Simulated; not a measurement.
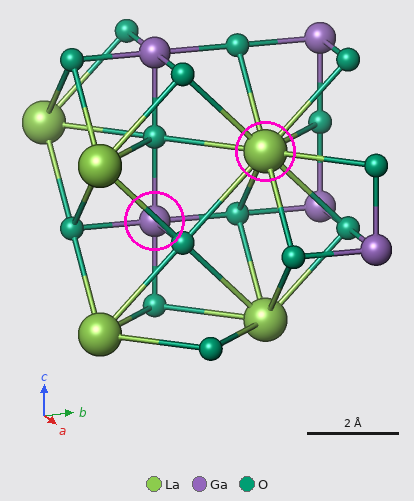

Perfect LaGaO3. A ball-and-stick model of the atoms within 4.9 Å of one point, in a slice 5.0 Å thick across the line of sight, seen slightly off an axis.

Computed with DFT, PBEsol, PAW, plane waves. Settings: plane-wave cutoff 420 eV; k-point mesh 1 × 1 × 1; mesh shifted by (0.25, 0.25, 0.25); collinear spin. Fermi-Dirac smearing of 0.01 eV. The axes drawn are those of the host's conventional cell.

A lanthanum atom is replaced by zinc and a gallium atom is replaced by lanthanum, the two sites 3.3 Å apart at the ringed places, in charge state 0. The supercell has 40 sites, and the atoms are relaxed at the host's cell.

Q: How do the neighbours respond?

A: In the host the La atom has 12 O at 2.73 Å; the Zn atom ends with 4 O at 1.98 to 2.13 Å. In the host the Ga atom has 6 O at 1.93 Å; the La atom ends with 6 O at 2.16 to 2.41 Å. Of the host's atoms, an oxygen atom moves furthest from its site, by 0.87 Å. The Zn atom itself moves about 0.72 Å from where it was put, the exact value depending on how a shift of the host is counted. The La atom itself moves about 0.47 Å from where it was put, the exact value depending on how a shift of the host is counted. The cell's net moment is 1.00 μB.

The relaxed defect, seen from the same direction:

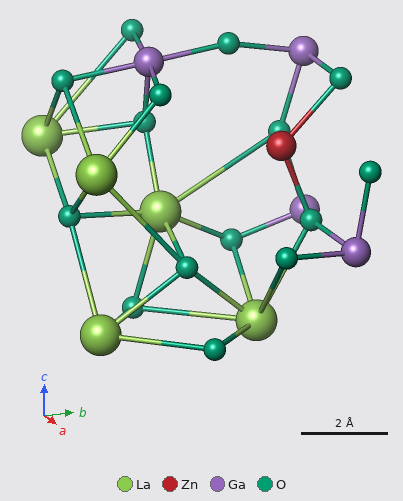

Limits of the set-up: the periodic images lie only 7.7 Å apart, so the values are limited by the cell's size.

The PBEsol relaxation behind this (40 atoms in its input) took 73 s of wall time on 8 threads of Intel Xeon 6975P-C. Command: `dft run in.yaml --threads 8 --pin off --max-ram 13300MiB --runs-dir r --events-out ev --progress --plain`. The machine was shared, and the program was a development build.
